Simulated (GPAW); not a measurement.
# Geometry or basis: what sets the conductance of ethane-1,2-diamine between two Cu chains, part 2 of 3

How well does ethane-1,2-diamine between two Cu chains conduct once its atoms have relaxed, and how much do cheaper levels lose?

GPAW 26.7.0; GPAW LCAO, PAW setups; relaxation of the junction within the symmetry of its start, lead ends held (the session's first sound run).

So far, transmission at the Fermi level (one spin): step 3 (double-zeta polarised basis) 0.00910.

### 4. GPAW, szp: basis = "szp(dzp)"

Level of this step: GPAW LCAO, PAW setups; Landauer transmission from Green's functions with principal layers (ASE), zero bias (GPAW).

The second zeta is dropped, the polarisation orbitals stay.

Contents of run.py:

```python
import json
import numpy as np
from ase import Atoms
from ase.transport.calculators import TransportCalculator
from gpaw import GPAW, FermiDirac
from gpaw.lcao.tools import get_lcao_hamiltonian
from scipy.linalg import eigh

# The junction with lead layers at both ends, along the third cell vector
device = Atoms(
    ['Cu', 'Cu', 'Cu', 'Cu', 'Cu', 'Cu', 'N', 'H', 'H', 'H', 'H', 'C', 'C', 'H', 'H', 'H', 'H', 'N', 'Cu', 'Cu', 'Cu', 'Cu', 'Cu', 'Cu'],
    positions=[
        [4.52380, 4.50000, 1.15000],
        [4.52380, 4.50000, 3.45000],
        [4.52380, 4.50000, 5.75000],
        [4.52380, 4.50000, 8.05000],
        [4.52380, 4.50000, 10.35000],
        [4.02698, 4.50000, 12.58663],
        [3.61400, 4.50000, 14.57250],
        [3.00816, 5.32802, 14.74505],
        [3.00817, 3.67197, 14.74506],
        [5.37414, 5.39165, 15.31519],
        [5.37414, 3.60836, 15.31520],
        [4.74231, 4.50001, 15.53916],
        [4.30530, 4.50002, 17.01483],
        [3.67348, 5.39167, 17.23880],
        [3.67346, 3.60838, 17.23880],
        [6.03943, 3.67198, 17.80894],
        [6.03944, 5.32803, 17.80895],
        [5.43361, 4.50001, 17.98150],
        [5.02062, 4.50000, 19.96736],
        [4.52380, 4.50000, 22.20399],
        [4.52380, 4.50000, 24.50399],
        [4.52380, 4.50000, 26.80399],
        [4.52380, 4.50000, 29.10399],
        [4.52380, 4.50000, 31.40399]],
    cell=[[9.0476, 0.0, 0.0], [0.0, 9.0, 0.0], [0.0, 0.0, 32.55399]],
    pbc=True)

# One principal layer of the lead: the first 3 atoms of the device
lead = Atoms(
    ['Cu', 'Cu', 'Cu'],
    positions=[
        [4.52380, 4.50000, 1.15000],
        [4.52380, 4.50000, 3.45000],
        [4.52380, 4.50000, 5.75000]],
    cell=[[9.0476, 0.0, 0.0], [0.0, 9.0, 0.0], [0.0, 0.0, 6.9]],
    pbc=True)

settings = dict(mode='lcao', basis='szp(dzp)', xc='PBE', h=0.18,
                occupations=FermiDirac(0.1), maxiter=250,
                mixer=dict(beta=0.1, nmaxold=8, weight=100.0),
                convergence=dict(density=0.0001))
energies = np.arange(-2, 2 + 1e-9, 0.025)
eta = 0.0001
n1, n2 = 1, 1
# k and -k transmit alike, so half of the mesh across the current serves
mesh = [(i, j) for i in range(n1) for j in range(n2) if (i, j) <= (-i % n1, -j % n2)]
weights = np.array([1 if (i, j) == (-i % n1, -j % n2) else 2 for i, j in mesh]) / (n1 * n2)


def ground_state(atoms, size, txt):
    atoms.calc = GPAW(kpts={'size': size, 'gamma': True}, symmetry={'tolerance': 1e-3}, txt=txt, **settings)
    atoms.get_potential_energy()
    return atoms.calc.get_fermi_level()


def blocks(atoms, fermi, points, nz, cells):
    """H - E_F S and S between cell 0 and the cells above it, at each point across the current."""
    kz = np.arange(nz) / nz
    calc = atoms.calc.fixed_density(kpts=[(*k, z) for k in points for z in kz], symmetry='off', txt=None)
    H, S = get_lcao_hamiltonian(calc)
    H = (H - fermi * S).reshape(len(H), len(points), nz, *S.shape[1:])
    S = S.reshape(H.shape[1:])
    phases = [np.exp(-2j * np.pi * kz * R) / nz for R in cells]
    return [(np.einsum('skzij,z->ksij', H, p), np.einsum('kzij,z->kij', S, p)) for p in phases]


def pair(a, b):
    return np.block([[a, b], [b.T.conj(), a]])


def count_channels(h, s, cells, nk=240):
    """Half the number of times that the lead's bands cross each energy, unfolded to its shortest repeat."""
    b = len(h) // cells
    bands = []
    for k in (np.arange(nk + 1) + 0.5) / nk:
        hk, sk = h[:b, :b].copy(), s[:b, :b].copy()
        for R in range(1, cells):
            phase, block = np.exp(2j * np.pi * k * R), slice(R * b, (R + 1) * b)
            hk += h[:b, block] * phase + (h[:b, block] * phase).T.conj()
            sk += s[:b, block] * phase + (s[:b, block] * phase).T.conj()
        w, u = eigh(sk)
        x = u[:, w > 1e-5] / w[w > 1e-5]**0.5  # drop near-dependent combinations
        bands.append(np.r_[eigh(x.T.conj() @ hk @ x, eigvals_only=True), [1e9] * (w <= 1e-5).sum()])
    below = np.array(bands)[:, :, None] < energies
    return (below[1:] != below[:-1]).sum((0, 1)) / 2


fermi_lead = ground_state(lead, (1, 1, 16), 'lead.txt')
fermi_device = ground_state(device, (1, 1, 3), 'device.txt')
T, channels, eigen, tail, misfit, shifts = [], [], [], 0.0, 0.0, []
for first in range(0, len(mesh), 192):
    points = [(i / n1, j / n2) for i, j in mesh[first:first + 192]]
    (H0k, S0k), (H1k, S1k), (H2k, _) = blocks(lead, fermi_lead, points, 5, range(3))
    [(Hk, Sk)] = blocks(device, fermi_device, points, 2, [0])
    tail = max(tail, abs(H2k).max())
    for H0, S0, H1, S1, H, S in zip(H0k, S0k, H1k, S1k, Hk, Sk):
        n = len(S0)
        # Shift the lead onto the potential of the device's first layer
        shift = ((H[:, 0, 0] - H0[:, 0, 0]) / S0[0, 0]).real.mean()
        shifts.append(shift)
        misfit = max(misfit, abs(H[:, :n, :n] - H0 - shift * S0).max())
        Tk, Ck, Ek = [], [], []
        for s in range(len(H)):
            t = s % len(H0)  # a lead without moments serves both spins
            h1, s1 = pair(H0[t] + shift * S0, H1[t] + shift * S1), pair(S0, S1)
            leads = dict(h1=h1, s1=s1, energies=energies, eta=eta, eta1=eta, eta2=eta)
            calc = TransportCalculator(h=H[s], s=S, eigenchannels=3, **leads)
            Tk.append(calc.get_transmission())
            Ek.append(np.sort(calc.eigenchannels_ne, axis=0)[::-1])
            Ck.append(count_channels(h1, s1, 6))
        T.append(Tk)
        channels.append(Ck)
        eigen.append(Ek)
T, channels = np.array(T), np.array(channels)
mean, open_channels = np.einsum('kse,k->se', T, weights), np.einsum('kse,k->se', channels, weights)

print(f'basis functions: device {len(S)}, principal layer {n}')
print(f'Fermi level: lead {fermi_lead:.4f} eV, device {fermi_device:.4f} eV; lead shifted by {np.mean(shifts):.4f} eV')
print(f'largest coupling past the next layer {tail:.2e} eV, largest misfit of the first layer {misfit:.3f} eV')
print('  E-E_F (eV)   ' + 'T (one spin)  channels')
for e, t, c in zip(energies, mean.T, open_channels.T):
    print(f'{e:10.3f}  ', *[f'{x:11.4e}' for x in t], *[f'{x:9.4f}' for x in c])

kT = 8.617333e-5 * 300
fine = np.linspace(energies[0], energies[-1], 4001)
both = np.exp(np.interp(fine, energies, np.log(np.maximum(mean.sum(0) * 2 / len(mean), 1e-30))))
fermi = lambda mu: 1 / (1 + np.exp(np.clip((fine - mu) / kT, -200, 200)))
slope = fermi(0) * (1 - fermi(0)) / kT
G = np.trapezoid(both * slope, fine) / 2
seebeck = -np.trapezoid(both * slope * fine, fine) / (2 * G * 300) * 1e6
print(f'conductance at 300 K: {G:.5g} G0 a cell; thermopower {seebeck:.4g} uV/K')
bias = [0.1, 0.2, 0.5, 1.0, 1.5, 2.0]
current = [38.74 * np.trapezoid(both * (fermi(V / 2) - fermi(-V / 2)), fine) for V in bias]
for V, I in zip(bias, current):
    print(f'current from the zero-bias T(E) at {V} V: {I:.5g} uA')
zero = abs(energies).argmin()
json.dump(dict(energies=energies.tolist(), T=mean.tolist(), channels=open_channels.tolist(), G=G, seebeck=seebeck,
               bias=bias, current=current, tail=tail, misfit=misfit, shift=np.mean(shifts), n_device=len(S), n_lead=n,
               fermi=[fermi_lead, fermi_device], energy=device.get_potential_energy(),
               moments=device.get_magnetic_moments().tolist(), mesh=mesh, weights=weights.tolist(),
               T_k=T[:, :, zero].tolist(), eigen=np.array(eigen[0]).tolist()), open('result.json', 'w'))
```

On the command line:

```bash
> OMP_NUM_THREADS=1 OPENBLAS_NUM_THREADS=1 python run.py
```

The program printed:

```text
basis functions: device 176, principal layer 27
Fermi level: lead -3.7238 eV, device -2.8030 eV; lead shifted by -0.0140 eV
largest coupling past the next layer 4.61e-05 eV, largest misfit of the first layer 0.038 eV
  E-E_F (eV)   T (one spin)  [channel counts left out]
    -2.000    6.0514e-03
    -1.975    6.2196e-03
    -1.950    6.3817e-03
    -1.925    6.5327e-03
    -1.900    6.6657e-03
    -1.875    6.7698e-03
    -1.850    6.8280e-03
    -1.825    6.8105e-03
    -1.800    6.6600e-03
    -1.775    6.2377e-03
    -1.750    4.9561e-03
    -1.725    6.5497e-03
    -1.700    1.1094e-02
    -1.675    1.5890e-02
    -1.650    1.9366e-02
    -1.625    2.2340e-02
[...]
1.825    1.0108e-01
     1.850    1.0627e-01
     1.875    1.1182e-01
     1.900    1.1776e-01
     1.925    1.2413e-01
     1.950    1.3095e-01
     1.975    1.3826e-01
     2.000    1.4610e-01
conductance at 300 K: 0.011981 G0 a cell; thermopower -18.85 uV/K
current from the zero-bias T(E) at 0.1 V: 0.092248 uA
current from the zero-bias T(E) at 0.2 V: 0.18161 uA
current from the zero-bias T(E) at 0.5 V: 0.49421 uA
current from the zero-bias T(E) at 1.0 V: 1.2099 uA
current from the zero-bias T(E) at 1.5 V: 2.0962 uA
current from the zero-bias T(E) at 2.0 V: 3.1889 uA
```

The job ended after 65 s (1 thread of Arm Neoverse V1, shared host; peak memory 1.5 GiB).

Numbers from this step:

- conductance: 0.01198 G₀
- largest coupling past the next principal layer: 4.61e-5 eV
- largest misfit of the first principal layer: 0.03758 eV
- shift that aligns the lead: -0.01398 eV
- basis functions of the junction: 176
- basis functions of a principal layer: 27
- transmission at the Fermi level (one spin): 0.01219

One spin. Transmission, zone mean against energy, zero at the Fermi level:

| energy (eV) | transmission, zone mean |
| --- | --- |
| -2.000 | 0.00605 |
| -1.800 | 0.00666 |
| -1.600 | 0.0256 |
| -1.400 | 0.835 |
| -1.200 | 0.0364 |
| -1.000 | 0.0319 |
| -0.800 | 0.0267 |
| -0.600 | 0.0219 |
| -0.400 | 0.0189 |
| -0.200 | 0.0125 |
| 0.000 | 0.0122 |
| 0.200 | 0.0163 |
| 0.400 | 0.0194 |
| 0.600 | 0.0224 |
| 0.800 | 0.0259 |
| 1.000 | 0.0307 |
| 1.200 | 0.0379 |
| 1.400 | 0.0491 |
| 1.600 | 0.0669 |
| 1.800 | 0.0962 |
| 2.000 | 0.146 |

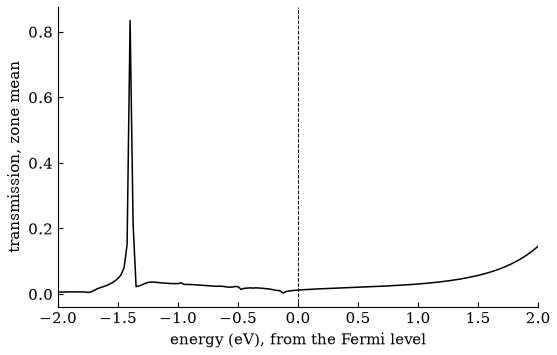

Transmission, zone mean, plotted against energy.

Not self-consistent under bias; the bias window is split evenly. Current through one cell, from the zero-bias transmission against bias:

| bias (V) | current through one cell, from the zero-bias transmission (μA) |
| --- | --- |
| 0.100 | 0.0922 |
| 0.200 | 0.182 |
| 0.500 | 0.494 |
| 1.000 | 1.21 |
| 1.500 | 2.10 |
| 2.000 | 3.19 |

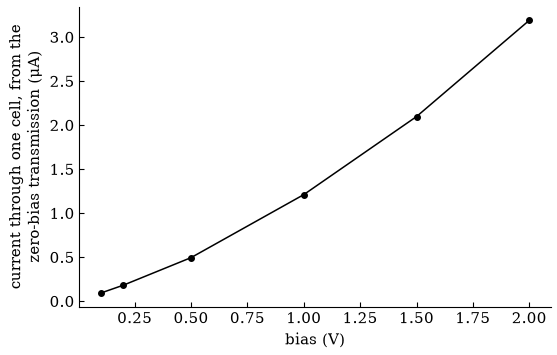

Current through one cell, from the zero-bias transmission, plotted against bias.

Transmission of the three most open eigenchannels against energy, zero at the Fermi level:

| energy (eV) | channel 1 | channel 2 | channel 3 |
| --- | --- | --- | --- |
| -2.000 | 0.00605 | 0 | 0 |
| -1.800 | 0.00666 | 0 | 0 |
| -1.600 | 0.0243 | 0.00132 | 1.8e-5 |
| -1.400 | 0.835 | 1.3e-5 | 9.3e-6 |
| -1.200 | 0.0331 | 0.00265 | 6.0e-4 |
| -1.000 | 0.0300 | 0.00148 | 3.4e-4 |
| -0.800 | 0.0255 | 0.00101 | 2.6e-4 |
| -0.600 | 0.0207 | 9.0e-4 | 2.1e-4 |
| -0.400 | 0.0181 | 6.2e-4 | 1.9e-4 |
| -0.200 | 0.0124 | 1.0e-4 | 3.9e-8 |
| 0.000 | 0.0122 | 0 | 0 |
| 0.200 | 0.0163 | 0 | 0 |
| 0.400 | 0.0194 | 0 | 0 |
| 0.600 | 0.0224 | 0 | 0 |
| 0.800 | 0.0259 | 0 | 0 |
| 1.000 | 0.0307 | 0 | 0 |
| 1.200 | 0.0379 | 0 | 0 |
| 1.400 | 0.0491 | 0 | 0 |
| 1.600 | 0.0669 | 0 | 0 |
| 1.800 | 0.0962 | 0 | 0 |
| 2.000 | 0.146 | 0 | 0 |

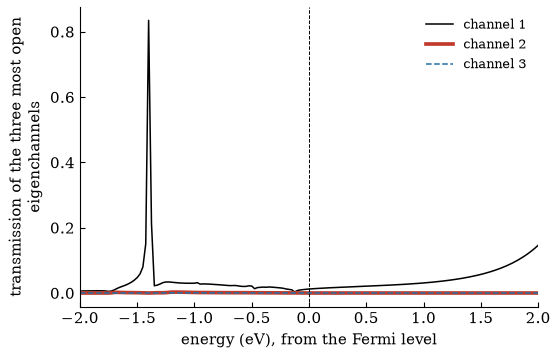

Transmission of the three most open eigenchannels against energy.

The conductance, 0.0120 G₀, lies 33 % above that of the dzp run. At -0.125 eV T drops to or jumps from 0.00327 where the lead's channel count changes: a band edge of the lead lies in the thermal window, and enters the average.

### 5. Minimal basis

One function for each valence shell of the setup, as for a first survey of a large system.

Edit run.py of step 4 so:

```diff
@@ -49,3 +49,3 @@
 
-settings = dict(mode='lcao', basis='szp(dzp)', xc='PBE', h=0.18,
+settings = dict(mode='lcao', basis='sz(dzp)', xc='PBE', h=0.18,
                 occupations=FermiDirac(0.1), maxiter=250,
```

The program printed:

```text
basis functions: device 96, principal layer 18
Fermi level: lead -3.5220 eV, device -2.5484 eV; lead shifted by 0.0043 eV
largest coupling past the next layer 4.64e-05 eV, largest misfit of the first layer 0.049 eV
  E-E_F (eV)   T (one spin)  [channel counts left out]
    -2.000    6.0100e-03
    -1.975    5.9933e-03
    -1.950    5.9387e-03
[...]
1.975    2.6591e-01
     2.000    2.8305e-01
conductance at 300 K: 0.0098956 G0 a cell; thermopower -21.05 uV/K
current from the zero-bias T(E) at 0.1 V: 0.076357 uA
current from the zero-bias T(E) at 0.2 V: 0.15165 uA
current from the zero-bias T(E) at 0.5 V: 0.41126 uA
current from the zero-bias T(E) at 1.0 V: 1.0256 uA
current from the zero-bias T(E) at 1.5 V: 1.826 uA
current from the zero-bias T(E) at 2.0 V: 2.9474 uA
```

Wall time 50 s (1 thread); peak memory 1.4 GiB.

This step gave:

```yaml
conductance: 0.009896 G₀
largest_coupling_past_the_next_principal_layer: 4.64e-5 eV
largest_misfit_of_the_first_principal_layer: 0.04870 eV
shift_that_aligns_the_lead: 0.004276 eV
basis_functions_of_the_junction: 96
basis_functions_of_a_principal_layer: 18
transmission_at_the_fermi_level_one_spin: 0.01003
```

The conductance, 0.00990 G₀, lies 10 % above that of the dzp run.

### 6. RPBE in the dzp basis: xc = "RPBE"

Back in the dzp basis, the functional changes from PBE to RPBE, to set the spread between functionals beside that between bases.

Edit run.py of step 5 so:

```diff
@@ -49,3 +49,3 @@
 
-settings = dict(mode='lcao', basis='sz(dzp)', xc='PBE', h=0.18,
+settings = dict(mode='lcao', basis='dzp', xc='RPBE', h=0.18,
                 occupations=FermiDirac(0.1), maxiter=250,
```

The program printed:

```text
basis functions: device 272, principal layer 45
Fermi level: lead -3.5270 eV, device -2.6994 eV; lead shifted by 0.0022 eV
largest coupling past the next layer 5.01e-05 eV, largest misfit of the first layer 0.025 eV
  E-E_F (eV)   T (one spin)  [channel counts left out]
    -2.000    1.0268e-02
    -1.975    1.0687e-02
    -1.950    1.1120e-02
[...]
1.975    1.2935e-01
     2.000    1.4071e-01
conductance at 300 K: 0.0089363 G0 a cell; thermopower -9.834 uV/K
current from the zero-bias T(E) at 0.1 V: 0.069052 uA
current from the zero-bias T(E) at 0.2 V: 0.13705 uA
current from the zero-bias T(E) at 0.5 V: 0.35198 uA
current from the zero-bias T(E) at 1.0 V: 0.81957 uA
current from the zero-bias T(E) at 1.5 V: 1.3989 uA
current from the zero-bias T(E) at 2.0 V: 2.0612 uA
```

Wall time 81 s (1 thread); peak memory 1.5 GiB.

Numbers from this step:

```yaml
conductance: 0.008936 G₀
largest_coupling_past_the_next_principal_layer: 5.01e-5 eV
largest_misfit_of_the_first_principal_layer: 0.02458 eV
shift_that_aligns_the_lead: 0.002213 eV
basis_functions_of_the_junction: 272
basis_functions_of_a_principal_layer: 45
transmission_at_the_fermi_level_one_spin: 0.008999
```

The conductance, 0.00894 G₀, lies 1.0 % below that of the dzp run.

### 7. The structure as built: geometry = "as built"

The dzp basis with PBE on the structure as first built shows what the relaxation was worth.

Edit run.py of step 6 so:

```diff
@@ -17,16 +17,16 @@
         [4.52380, 4.50000, 10.35000],
-        [4.02698, 4.50000, 12.58663],
-        [3.61400, 4.50000, 14.57250],
-        [3.00816, 5.32802, 14.74505],
-        [3.00817, 3.67197, 14.74506],
-        [5.37414, 5.39165, 15.31519],
-        [5.37414, 3.60836, 15.31520],
-        [4.74231, 4.50001, 15.53916],
-        [4.30530, 4.50002, 17.01483],
-        [3.67348, 5.39167, 17.23880],
-        [3.67346, 3.60838, 17.23880],
-        [6.03943, 3.67198, 17.80894],
-        [6.03944, 5.32803, 17.80895],
-        [5.43361, 4.50001, 17.98150],
-        [5.02062, 4.50000, 19.96736],
+        [4.52380, 4.50000, 12.65000],
+        [3.85750, 4.50000, 14.50390],
+        [3.25000, 5.31360, 14.59976],
+        [3.25001, 3.68639, 14.59977],
+        [5.48831, 5.38160, 15.46361],
+        [5.48831, 3.61841, 15.46362],
+        [4.84759, 4.50001, 15.57855],
+        [4.20002, 4.50002, 16.97544],
+        [3.55931, 5.38162, 17.09038],
+        [3.55929, 3.61843, 17.09038],
+        [5.79759, 3.68640, 17.95423],
+        [5.79760, 5.31361, 17.95424],
+        [5.19011, 4.50001, 18.05010],
+        [4.52380, 4.50000, 19.90399],
         [4.52380, 4.50000, 22.20399],
@@ -49,3 +49,3 @@
 
-settings = dict(mode='lcao', basis='dzp', xc='RPBE', h=0.18,
+settings = dict(mode='lcao', basis='dzp', xc='PBE', h=0.18,
                 occupations=FermiDirac(0.1), maxiter=250,
```

The program printed:

```text
basis functions: device 272, principal layer 45
Fermi level: lead -3.6865 eV, device -2.8242 eV; lead shifted by 0.0017 eV
largest coupling past the next layer 4.59e-05 eV, largest misfit of the first layer 0.029 eV
  E-E_F (eV)   T (one spin)  [channel counts left out]
    -2.000    4.2098e-04
    -1.975    4.9514e-04
    -1.950    4.5568e-04
[...]
1.975    3.7968e-02
     2.000    3.9978e-02
conductance at 300 K: 0.019333 G0 a cell; thermopower 8.728 uV/K
current from the zero-bias T(E) at 0.1 V: 0.15038 uA
current from the zero-bias T(E) at 0.2 V: 0.30486 uA
current from the zero-bias T(E) at 0.5 V: 0.80941 uA
current from the zero-bias T(E) at 1.0 V: 1.5949 uA
current from the zero-bias T(E) at 1.5 V: 2.3472 uA
current from the zero-bias T(E) at 2.0 V: 3.1605 uA
```

Run time: 83 s. Hardware: 1 thread; peak memory 1.5 GiB.

This step gave:

```yaml
conductance: 0.01933 G₀
largest_coupling_past_the_next_principal_layer: 4.59e-5 eV
largest_misfit_of_the_first_principal_layer: 0.02898 eV
shift_that_aligns_the_lead: 0.001669 eV
transmission_at_the_fermi_level_one_spin: 0.01916
```

One spin. The transmission, zone mean by energy, zero at the Fermi level:

| energy (eV) | transmission, zone mean |
| --- | --- |
| -2.000 | 4.2e-4 |
| -1.800 | 0.542 |
| -1.775 | 0.748 |
| -1.600 | 0.0469 |
| -1.400 | 0.0549 |
| -1.200 | 0.0372 |
| -1.000 | 0.0297 |
| -0.800 | 0.0270 |
| -0.600 | 0.0239 |
| -0.400 | 0.0247 |
| -0.200 | 0.0288 |
| 0.000 | 0.0192 |
| 0.200 | 0.0166 |
| 0.400 | 0.0152 |
| 0.600 | 0.0143 |
| 0.800 | 0.0139 |
| 1.000 | 0.0141 |
| 1.200 | 0.0151 |
| 1.400 | 0.0172 |
| 1.600 | 0.0210 |
| 1.800 | 0.0277 |
| 2.000 | 0.0400 |

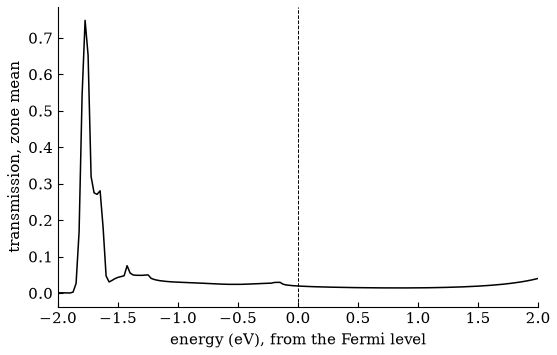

Transmission, zone mean against energy.

The conductance, 0.0193 G₀, lies 114 % above that of the dzp run.

### 8. The ladder

Times are for 1 thread of Arm Neoverse V1, shared host. The series side by side:

| no. | run | conductance (G₀) | time | memory (GiB) |
| --- | --- | --- | --- | --- |
| 1 | dzp | 0.009030 | 80 s | 1.5 |
| 2 | szp | 0.01198 | 65 s | 1.5 |
| 3 | sz | 0.009896 | 50 s | 1.4 |
| 4 | dzp RPBE | 0.008936 | 81 s | 1.5 |
| 5 | asbuilt | 0.01933 | 83 s | 1.5 |

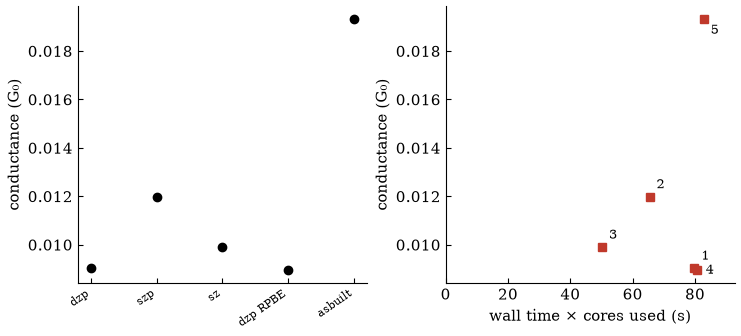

The series as plots; the last panel sets the first result against cost, with the runs numbered as in the table.

(Continued in part 3 of 3.)

[Logs are printed without paths, hosts, clocks, repeated set-up lines and the standing remarks that a program may print on its own settings, such as how far it seeks lower states.]

[Hosts, paths, dates, database ids (printed as entryN), source tags and the programs' standing remarks are cut or masked in the printed files.]
